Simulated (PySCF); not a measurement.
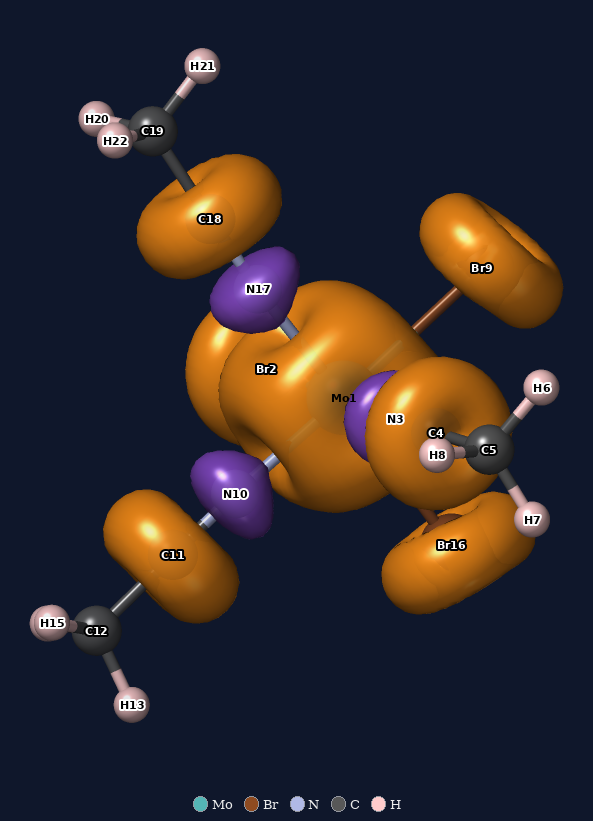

Figure 1: C6H9Br3MoN3 (quartet). Isosurfaces of the spin density at +0.02 (orange) and −0.02 e/Å³ (purple), seen at a tilt.

Geometry: GFN2-xTB.

These are results of PBE/x2c-SVPall-2c Br:dyall-v2z Mo:dyall-v2z, SCF density, gas phase, X2C (PySCF), not measurements.

```xyz
22

Mo    0.8912    0.8856    0.8773
Br    0.7954    0.7979    3.4216
N     0.8847    0.8758   -1.0815
C     0.9879    0.9796   -2.2330
C     1.1467    1.1325   -3.6467
H     2.1635    0.8578   -3.9312
H     0.9713    2.1740   -3.9205
H     0.4392    0.4964   -4.1798
Br    3.4340    0.7777    0.7760
N    -1.0677    0.8880    0.8765
C    -2.2191    0.9866    0.9860
C    -3.6331    1.1355    1.1480
H    -3.9315    2.1408    0.8468
H    -3.8953    0.9873    2.1967
H    -4.1646    0.4043    0.5378
Br    0.8015    3.4318    0.7726
N     0.8742   -1.0726    0.8801
C     0.9675   -2.2250    0.9832
C     1.1085   -3.6403    1.1394
H     0.8053   -3.9274    2.1473
H     2.1525   -3.9200    0.9903
H     0.4880   -4.1665    0.4130
```

Q: Describe the spin distribution.

A: The unpaired spin (3 electrons) lies mostly on Mo1 (about 1.6), Br2 (about 0.2), Br16 (about 0.2), Br9 (about 0.2), C18 (about 0.2), C4 (about 0.2) and C11 (about 0.2), in electrons by Hirshfeld's partition.

Cost: the PySCF run behind this (22 atoms in its input) took 13 min (wall time) on 2 threads of Intel Xeon at 2.7 GHz, with a peak memory of 3.8 GiB. The host was shared with other jobs.
